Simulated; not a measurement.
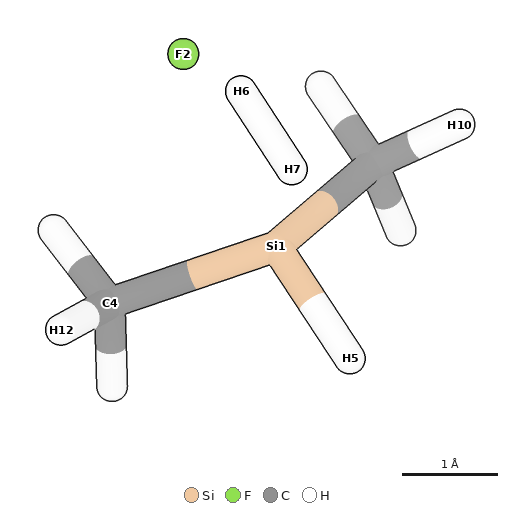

This is the input geometry for a constrained relaxation of C2H9FSi. A stick model, seen from a free direction.

The reaction that was planned forms Si1–H7, F2–H6 and breaks Si1–F2, H6–H7 (atoms numbered from 1 in input order).

Method: RKS PBE0-D4/def2-SVP.

The input:
```yaml
crystal:
  periodic: [false, false, false]
  atoms:
    - {symbol: Si, position_ang: [-0.015800, 0.279400, 0.471000]}
    - {symbol: F, position_ang: [1.600000, -0.532500, -0.899300]}
    - {symbol: C, position_ang: [-0.550900, -1.523600, 0.635500]}
    - {symbol: C, position_ang: [-0.534500, 1.297800, -1.031700]}
    - {symbol: H, position_ang: [-0.505000, 0.992300, 1.671200]}
    - {symbol: H, position_ang: [2.144400, 0.072000, 0.154300]}
    - {symbol: H, position_ang: [1.776000, 0.552000, 0.974000]}
    - {symbol: H, position_ang: [-1.618200, -1.586600, 0.827100]}
    - {symbol: H, position_ang: [-0.330500, -2.093500, -0.260300]}
    - {symbol: H, position_ang: [-0.039700, -1.999800, 1.466400]}
    - {symbol: H, position_ang: [-0.359100, 0.765500, -1.959600]}
    - {symbol: H, position_ang: [0.022600, 2.227900, -1.073600]}
    - {symbol: H, position_ang: [-1.589300, 1.549100, -0.974900]}
basis:
  gaussian: {orbitals: def2-SVP}
hamiltonian: {xc: pbe0, dispersion: d4}
relax: {f_tol: 0.04, max_steps: 150, escape_saddle: false, constraints: [{distance: [0, 6]}, {distance: [1, 5]}, {distance: [0, 1]}, {distance: [5, 6]}]}
```

Command:
```bash
dft run in.yaml --threads 4 --pin off --events-out ev --progress --plain --max-ram 9574MiB
```

Predict the outcome.

Over 3 geometry steps the energy falls by 0.258 eV. Largest force component left free by the constraints: 1.1 eV/Å at the start, 0.019 eV/Å at the end. The largest move after the best rigid fit is that of H6, 0.24 Å. Largest moves by element: H 0.24 Å, Si 0.06 Å, F 0.05 Å, C 0.02 Å. Near-neighbour distances that change, for instance: Si1–H6 2.193 → 1.931 Å, Si1–C3 1.888 → 1.857 Å, Si1–H5 1.479 → 1.504 Å, C3–H10 1.086 → 1.101 Å. Bond angles that change, for instance: H8–C3–H9 108.4° → 110.7°, C3–Si1–C4 120.4° → 122.5°. Cost: 42 s on 4 threads of AMD EPYC, with other jobs on the host.

Final geometry:

```xyz
13

Si   -0.0070    0.2467    0.4171
F     1.6232   -0.5571   -0.9409
C    -0.5364   -1.5220    0.6193
C    -0.5184    1.2812   -1.0380
H    -0.4148    0.9857    1.6616
H     1.9038    0.0946    0.1854
H     1.7278    0.6005    1.0521
H    -1.6093   -1.5597    0.8698
H    -0.3333   -2.0871   -0.2991
H     0.0179   -1.9873    1.4489
H    -0.3483    0.7329   -1.9732
H     0.0743    2.2085   -1.0642
H    -1.5794    1.5631   -0.9387
```

After the run, drawn alike:

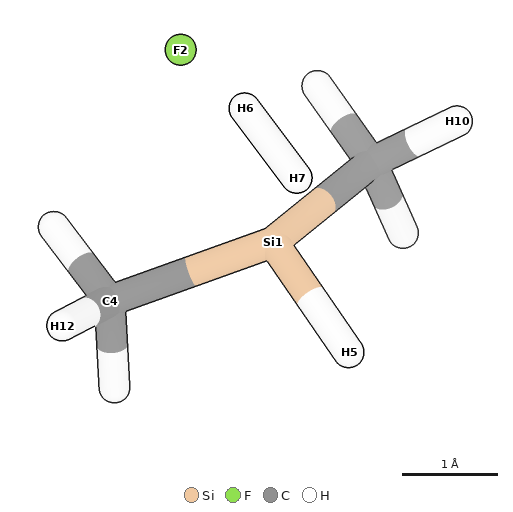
